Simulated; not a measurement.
**Run report: Si4H10, geometry relaxation**

Si4H10, computed with HF/3-21G, RHF.

The geometry comes from this level: PBE0-D4/def2-TZVP. Figures and captions count atoms from 1; the log counts them from 0 in places.

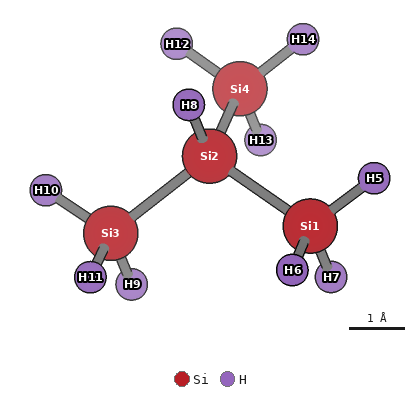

Figure 1. The starting structure (ball-and-stick view, seen at a tilt; atoms are numbered from 1 in the order of the input). Bond lengths as drawn: H–Si 1.49 Å and Si–Si 2.34 Å.

**Key numbers**

```tsv
quantity	value
outcome	converged
total energy	−1155.361832 hartree
basis functions	72
largest force	0.001 eV/Å
SCF solution under orbital rotations	stable
HOMO	−10.33 eV
LUMO	3.01 eV
dipole moment	0.11 D
hardware	1 thread of Arm Neoverse V1, 24 GiB of memory available, shared host
wall time	8.4 s
peak memory	0.14 GiB
```

**The input**
```yaml
crystal:
  periodic: [false, false, false]
  atoms:
    - {symbol: Si, position_ang: [-1.586600, 0.449770, -1.468220]}
    - {symbol: Si, position_ang: [-0.437700, -0.033320, 0.509060]}
    - {symbol: Si, position_ang: [1.124000, 1.651140, 0.941090]}
    - {symbol: Si, position_ang: [0.660040, -2.085920, 0.297480]}
    - {symbol: H, position_ang: [-2.588800, -0.607930, -1.768740]}
    - {symbol: H, position_ang: [-2.287510, 1.758070, -1.365710]}
    - {symbol: H, position_ang: [-0.615640, 0.517850, -2.593590]}
    - {symbol: H, position_ang: [-1.409520, -0.107160, 1.639330]}
    - {symbol: H, position_ang: [2.091010, 1.722300, -0.187470]}
    - {symbol: H, position_ang: [1.875310, 1.366450, 2.193260]}
    - {symbol: H, position_ang: [0.452630, 2.971990, 1.075490]}
    - {symbol: H, position_ang: [1.404530, -2.417500, 1.542160]}
    - {symbol: H, position_ang: [1.628750, -2.008150, -0.829180]}
    - {symbol: H, position_ang: [-0.310500, -3.177580, 0.015050]}
basis:
  gaussian: {orbitals: 3-21G.json}
relax: {f_tol: 0.002}
hamiltonian: {xc: hf}
output: {orbitals: {seedname: orbitals}}
```

Run as:
```bash
dft run input.yaml --threads 1 --pin off --max-ram 3480MiB --events-out events.jsonl --progress --plain --runs-dir runs
```

**The program's output**
```
The last accepted step is kept in runs//last_step.txt (removed where the run ends without a failure and the disk answers)
Functional definition: HF
  name "HF"
  exchange = exact_x
  correlation = 0
826 factors; integrals over basis functions are off by at most 2.7e-4 eV
mean field evaluation 1: about -31437.9905 eV, gradient 1.3e1 eV
mean field evaluation 2: about -31437.9928 eV, gradient 1.3e1 eV
mean field evaluation 4: about -31438.9606 eV, gradient 4.9e-1 eV
mean field evaluation 8: about -31438.9624 eV, gradient 6.0e-6 eV
mean field -31438.96236196 eV, -1155.3605567081 hartree, gradient 1.1e-5 eV, S^2 0.000000; 0 other end points of the search recorded, 0 dependent functions left out
the calculation of the forces begins
reference -31438.96236196 eV, -1155.3605567081 hartree; 33, 33 occupied and 39, 39 virtual orbitals, 826 factors
relax step   1: F+E_penalty+E_count = -31438.96236196 eV  Δ(F+E_penalty+E_count) = +0.000e0 eV  max|allowed force component| = 4.555e-1 eV/Å  Δτ_max = 0.0000 Å  (25 SCF iters, accepted)
these checks for a lower state are left out or cut short: starts, cluster_reference, orbital_swaps, neighbouring_geometries, increment
826 factors; integrals over basis functions are off by at most 2.7e-4 eV
mean field -31438.99542195 eV, -1155.3617716401 hartree, gradient 6.3e-5 eV, S^2 0.000000; 0 other end points of the search recorded, 0 dependent functions left out
the calculation of the forces begins
reference -31438.99542195 eV, -1155.3617716401 hartree; 33, 33 occupied and 39, 39 virtual orbitals, 826 factors
relax step   2: F+E_penalty+E_count = -31438.99542195 eV  Δ(F+E_penalty+E_count) = -3.306e-2 eV  max|allowed force component| = 9.411e-2 eV/Å  Δτ_max = 0.0396 Å  (19 SCF iters, accepted)
these checks for a lower state are left out or cut short: starts, cluster_reference, orbital_swaps, neighbouring_geometries, increment
826 factors; integrals over basis functions are off by at most 2.7e-4 eV
mean field evaluation 16: about -31438.9934 eV, gradient 1.4e-3 eV
mean field -31438.99583982 eV, -1155.3617869967 hartree, gradient 7.0e-5 eV, S^2 0.000000; 0 other end points of the search recorded, 0 dependent functions left out
the calculation of the forces begins
reference -31438.99583982 eV, -1155.3617869967 hartree; 33, 33 occupied and 39, 39 virtual orbitals, 826 factors
relax step   3: F+E_penalty+E_count = -31438.99583982 eV  Δ(F+E_penalty+E_count) = -4.179e-4 eV  max|allowed force component| = 4.542e-2 eV/Å  Δτ_max = 0.0197 Å  (20 SCF iters, accepted)
these checks for a lower state are left out or cut short: starts, cluster_reference, orbital_swaps, neighbouring_geometries, increment
826 factors; integrals over basis functions are off by at most 2.7e-4 eV
mean field -31438.99688939 eV, -1155.3618255678 hartree, gradient 7.2e-5 eV, S^2 0.000000; 0 other end points of the search recorded, 0 dependent functions left out
the calculation of the forces begins
reference -31438.99688939 eV, -1155.3618255678 hartree; 33, 33 occupied and 39, 39 virtual orbitals, 826 factors
relax step   4: F+E_penalty+E_count = -31438.99688939 eV  Δ(F+E_penalty+E_count) = -1.050e-3 eV  max|allowed force component| = 5.301e-3 eV/Å  Δτ_max = 0.0172 Å  (20 SCF iters, accepted)
these checks for a lower state are left out or cut short: starts, cluster_reference, orbital_swaps, neighbouring_geometries, increment
826 factors; integrals over basis functions are off by at most 2.7e-4 eV
mean field -31438.99705516 eV, -1155.3618316596 hartree, gradient 7.2e-5 eV, S^2 0.000000; 0 other end points of the search recorded, 0 dependent functions left out
the calculation of the forces begins
reference -31438.99705516 eV, -1155.3618316596 hartree; 33, 33 occupied and 39, 39 virtual orbitals, 826 factors
relax step   5: F+E_penalty+E_count = -31438.99705516 eV  Δ(F+E_penalty+E_count) = -1.658e-4 eV  max|allowed force component| = 9.026e-3 eV/Å  Δτ_max = 0.0143 Å  (20 SCF iters, accepted)
these checks for a lower state are left out or cut short: starts, cluster_reference, orbital_swaps, neighbouring_geometries, increment
826 factors; integrals over basis functions are off by at most 2.7e-4 eV
mean field evaluation 32: about -31438.9971 eV, gradient 4.0e-2 eV
mean field -31438.99706595 eV, -1155.3618320562 hartree, gradient 7.2e-5 eV, S^2 0.000000; 0 other end points of the search recorded, 0 dependent functions left out
the calculation of the forces begins
reference -31438.99706595 eV, -1155.3618320562 hartree; 33, 33 occupied and 39, 39 virtual orbitals, 826 factors
relax step   6: F+E_penalty+E_count = -31438.99706595 eV  Δ(F+E_penalty+E_count) = -1.079e-5 eV  max|allowed force component| = 4.166e-4 eV/Å  Δτ_max = 0.0028 Å  (21 SCF iters, accepted)
```

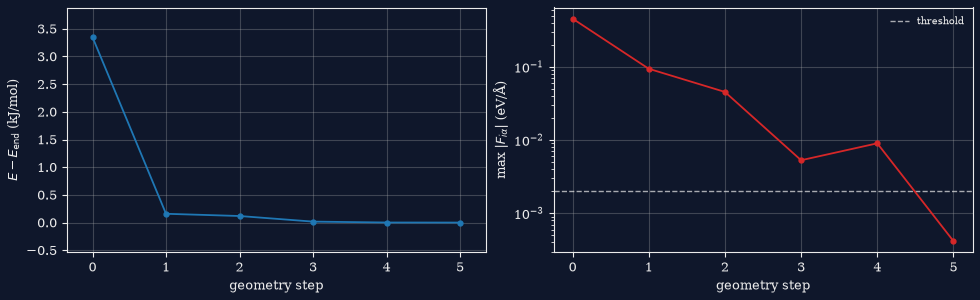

Figure 2. Progress of the relaxation, step by step (the first geometry is step 0 here and step 1 in the log).

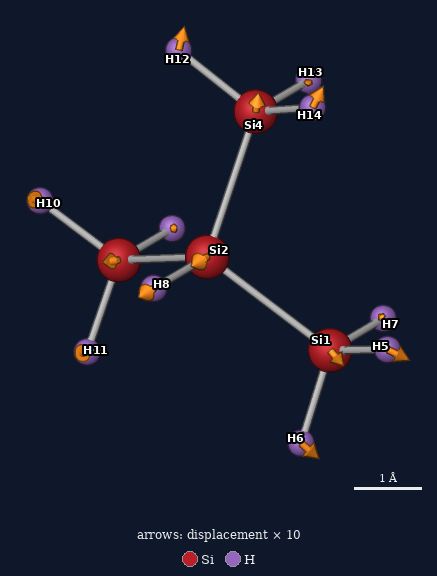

Figure 3. The starting structure with the displacements as orange arrows, magnified 10 times (ball-and-stick view, seen at a tilt). The two geometries are laid on each other by the best rigid fit. Si2 moves most after the best rigid fit: 0.047 Å. By element the largest moves are Si 0.047 Å, H 0.045 Å. Among the contacts that change: Si1–Si2 2.337 → 2.384 Å. After 5 geometry steps the energy has fallen by 3.35 kJ/mol. Largest force component: 0.46 eV/Å at the start, 0.00042 eV/Å at the end. (Atoms are counted from 1 in the order of the input.)

```
826 factors; integrals over basis functions are off by at most 2.7e-4 eV
mean field -31438.99706595 eV, -1155.3618320562 hartree, gradient 7.2e-5 eV, S^2 0.000000; 1 other end points of the search recorded, 0 dependent functions left out
the calculation of the forces begins
reference -31438.99706595 eV, -1155.3618320562 hartree; 33, 33 occupied and 39, 39 virtual orbitals, 826 factors
Total energy: -31438.99706595 eV, -1155.3618320562 hartree
Atom 0 at    -1.611403     0.456536    -1.489223 Å, force     0.000127    -0.000044     0.000172 eV/Å
Atom 1 at    -0.468117    -0.035533     0.544434 Å, force     0.000102    -0.000043    -0.000219 eV/Å
Atom 2 at     1.140138     1.675885     0.956217 Å, force    -0.000159    -0.000136     0.000036 eV/Å
Atom 3 at     0.668794    -2.117422     0.303270 Å, force    -0.000085     0.000204     0.000016 eV/Å
Atom 4 at    -2.604339    -0.605895    -1.804379 Å, force     0.000065    -0.000052    -0.000132 eV/Å
Atom 5 at    -2.304455     1.770077    -1.398073 Å, force    -0.000058     0.000001    -0.000061 eV/Å
Atom 6 at    -0.607641     0.517452    -2.586123 Å, force     0.000172     0.000058     0.000099 eV/Å
Atom 7 at    -1.438533    -0.109210     1.673027 Å, force    -0.000290     0.000056     0.000417 eV/Å
Atom 8 at     2.085590     1.714256    -0.192298 Å, force    -0.000117    -0.000205    -0.000140 eV/Å
Atom 9 at     1.905465     1.389810     2.199780 Å, force     0.000103     0.000029    -0.000021 eV/Å
Atom 10 at     0.476839     3.002272     1.077622 Å, force     0.000074     0.000072    -0.000041 eV/Å
Atom 11 at     1.427539    -2.448316     1.539726 Å, force     0.000089    -0.000045    -0.000029 eV/Å
Atom 12 at     1.625182    -1.998409    -0.830571 Å, force    -0.000037     0.000139    -0.000061 eV/Å
Atom 13 at    -0.295058    -3.211494     0.006599 Å, force     0.000014    -0.000034    -0.000035 eV/Å
Dipole moment:    -0.015517    -0.001167     0.018048 e Å
```

**Trajectory as extended XYZ (Å, eV, eV/Å), 6 frames, from step=1 to step=6**
```
14
Properties=species:S:1:pos:R:3:forces:R:3 step=1 energy=-31438.96236
Si   -1.5866    0.4498   -1.4682   -0.2757   0.1052  -0.4123
Si   -0.4377   -0.0333    0.5091   -0.3144  -0.0240   0.3654
Si    1.1240    1.6511    0.9411    0.3238   0.3709   0.1206
Si    0.6600   -2.0859    0.2975    0.2212  -0.4555  -0.0214
H    -2.5888   -0.6079   -1.7687    0.0015  -0.0245  -0.0034
H    -2.2875    1.7581   -1.3657    0.0072   0.0232   0.0047
H    -0.6156    0.5179   -2.5936    0.0200  -0.0024   0.0004
H    -1.4095   -0.1072    1.6393    0.0108   0.0007  -0.0127
H     2.0910    1.7223   -0.1875    0.0009  -0.0110  -0.0170
H     1.8753    1.3664    2.1933    0.0140  -0.0189   0.0077
H     0.4526    2.9720    1.0755   -0.0146   0.0133  -0.0148
H     1.4045   -2.4175    1.5422    0.0178   0.0114   0.0129
H     1.6287   -2.0082   -0.8292    0.0042   0.0154  -0.0124
H    -0.3105   -3.1776    0.0150   -0.0169  -0.0038  -0.0178
14
Properties=species:S:1:pos:R:3:forces:R:3 step=2 energy=-31438.99542
Si   -1.6163    0.4578   -1.4931   -0.0025   0.0117  -0.0683
Si   -0.4451   -0.0339    0.5176   -0.0807  -0.0060   0.0941
Si    1.1430    1.6806    0.9594    0.0555   0.0380  -0.0162
Si    0.6707   -2.1234    0.3043    0.0455  -0.0425  -0.0305
H    -2.6123   -0.6067   -1.7935    0.0026   0.0076   0.0075
H    -2.3098    1.7707   -1.3885    0.0002  -0.0100   0.0048
H    -0.6347    0.5233   -2.6102   -0.0011  -0.0004   0.0039
H    -1.4165   -0.1078    1.6473    0.0042   0.0004  -0.0047
H     2.1037    1.7416   -0.1759   -0.0033  -0.0016   0.0018
H     1.8971    1.3877    2.2087   -0.0102   0.0019  -0.0037
H     0.4676    3.0010    1.0856    0.0004  -0.0099   0.0047
H     1.4200   -2.4473    1.5489   -0.0103   0.0020  -0.0036
H     1.6360   -2.0327   -0.8250   -0.0029   0.0015   0.0024
H    -0.3034   -3.2109    0.0145    0.0025   0.0074   0.0077
14
Properties=species:S:1:pos:R:3:forces:R:3 step=3 energy=-31438.99584
Si   -1.6118    0.4575   -1.4957   -0.0245   0.0000   0.0214
Si   -0.4579   -0.0348    0.5326    0.0386   0.0027  -0.0454
Si    1.1453    1.6797    0.9550   -0.0183   0.0016   0.0259
Si    0.6732   -2.1216    0.3002   -0.0191  -0.0059   0.0256
H    -2.6087   -0.6066   -1.7929   -0.0010   0.0038  -0.0120
H    -2.3065    1.7691   -1.3880   -0.0017   0.0006  -0.0128
H    -0.6294    0.5229   -2.6119    0.0096  -0.0050   0.0228
H    -1.4289   -0.1086    1.6621    0.0118   0.0008  -0.0140
H     2.1053    1.7397   -0.1808   -0.0180  -0.0172  -0.0018
H     1.8963    1.3862    2.2057    0.0090   0.0084  -0.0030
H     0.4679    2.9984    1.0834    0.0109   0.0061  -0.0015
H     1.4196   -2.4446    1.5465    0.0071  -0.0092  -0.0061
H     1.6382   -2.0298   -0.8292   -0.0134   0.0207   0.0047
H    -0.3025   -3.2078    0.0131    0.0091  -0.0076  -0.0038
14
Properties=species:S:1:pos:R:3:forces:R:3 step=4 energy=-31438.99689
Si   -1.6132    0.4573   -1.4926   -0.0026  -0.0003   0.0031
Si   -0.4603   -0.0350    0.5353    0.0033   0.0003  -0.0037
Si    1.1427    1.6787    0.9569   -0.0027  -0.0002   0.0031
Si    0.6709   -2.1208    0.3027   -0.0027  -0.0002   0.0030
H    -2.6085   -0.6054   -1.7993    0.0011  -0.0004  -0.0030
H    -2.3071    1.7699   -1.3940    0.0011   0.0009  -0.0027
H    -0.6194    0.5199   -2.5984    0.0020  -0.0006   0.0031
H    -1.4307   -0.1088    1.6639   -0.0045  -0.0003   0.0053
H     2.0948    1.7270   -0.1857   -0.0024  -0.0028  -0.0009
H     1.9013    1.3895    2.2039    0.0028   0.0004  -0.0015
H     0.4730    3.0015    1.0819    0.0020   0.0013  -0.0021
H     1.4236   -2.4484    1.5437    0.0026  -0.0006  -0.0016
H     1.6312   -2.0141   -0.8290   -0.0017   0.0033   0.0002
H    -0.2983   -3.2114    0.0107    0.0016  -0.0010  -0.0024
14
Properties=species:S:1:pos:R:3:forces:R:3 step=5 energy=-31438.99705
Si   -1.6118    0.4567   -1.4898   -0.0003   0.0002  -0.0010
Si   -0.4669   -0.0355    0.5430   -0.0078  -0.0006   0.0090
Si    1.1405    1.6764    0.9564    0.0008   0.0007   0.0000
Si    0.6691   -2.1180    0.3032    0.0006  -0.0008  -0.0002
H    -2.6053   -0.6057   -1.8037    0.0010   0.0008   0.0001
H    -2.3047    1.7703   -1.3977    0.0006  -0.0011  -0.0001
H    -0.6096    0.5176   -2.5882   -0.0001  -0.0001   0.0016
H    -1.4377   -0.1092    1.6721    0.0075   0.0006  -0.0087
H     2.0871    1.7163   -0.1912   -0.0014  -0.0008   0.0006
H     1.9050    1.3899    2.2005   -0.0005   0.0002  -0.0011
H     0.4763    3.0024    1.0783    0.0006  -0.0010  -0.0002
H     1.4271   -2.4485    1.5403   -0.0005   0.0003  -0.0011
H     1.6262   -2.0009   -0.8304   -0.0011   0.0008   0.0008
H    -0.2954   -3.2117    0.0071    0.0008   0.0009   0.0002
14
Properties=species:S:1:pos:R:3:forces:R:3 step=6 energy=-31438.99707
Si   -1.6114    0.4565   -1.4892    0.0001   0.0000   0.0002
Si   -0.4681   -0.0355    0.5444    0.0001   0.0000  -0.0002
Si    1.1401    1.6759    0.9562   -0.0002  -0.0001   0.0000
Si    0.6688   -2.1174    0.3033   -0.0001   0.0002   0.0000
H    -2.6043   -0.6059   -1.8044    0.0001  -0.0001  -0.0001
H    -2.3045    1.7701   -1.3981   -0.0001   0.0000  -0.0001
H    -0.6076    0.5175   -2.5861    0.0002   0.0001   0.0001
H    -1.4385   -0.1092    1.6730   -0.0003   0.0001   0.0004
H     2.0856    1.7143   -0.1923   -0.0001  -0.0002  -0.0001
H     1.9055    1.3898    2.1998    0.0001   0.0000   0.0000
H     0.4768    3.0023    1.0776    0.0001   0.0001   0.0000
H     1.4275   -2.4483    1.5397    0.0001   0.0000   0.0000
H     1.6252   -1.9984   -0.8306    0.0000   0.0001  -0.0001
H    -0.2951   -3.2115    0.0066    0.0000   0.0000   0.0000
```

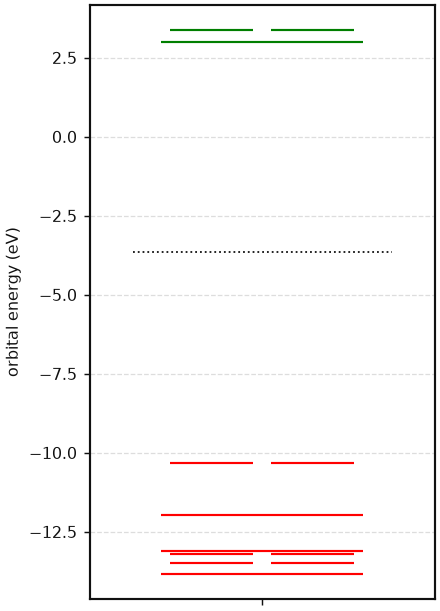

Figure 4. Orbital energies near the frontier; the dotted line parts filled from empty levels, and levels within 0.02 eV of each other stand side by side. Highest filled −10.33 eV, lowest empty 3.01 eV, 13.34 eV apart.

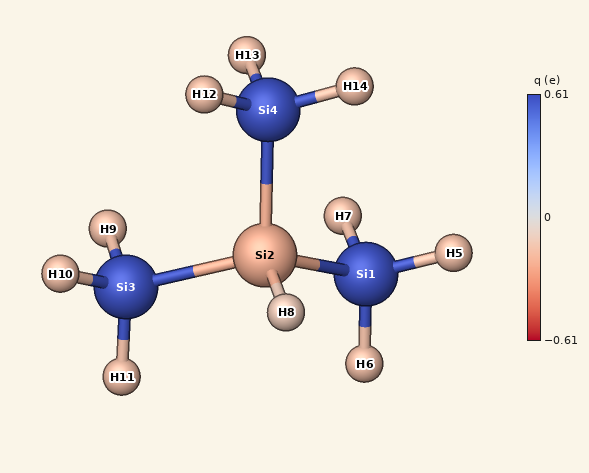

Figure 5. Mulliken charges, as the colour of each atom (ball-and-stick view, seen at a tilt; atoms are numbered from 1 in the order of the input). By element: Si −0.22 to +0.58 and H −0.16 to −0.11 e.
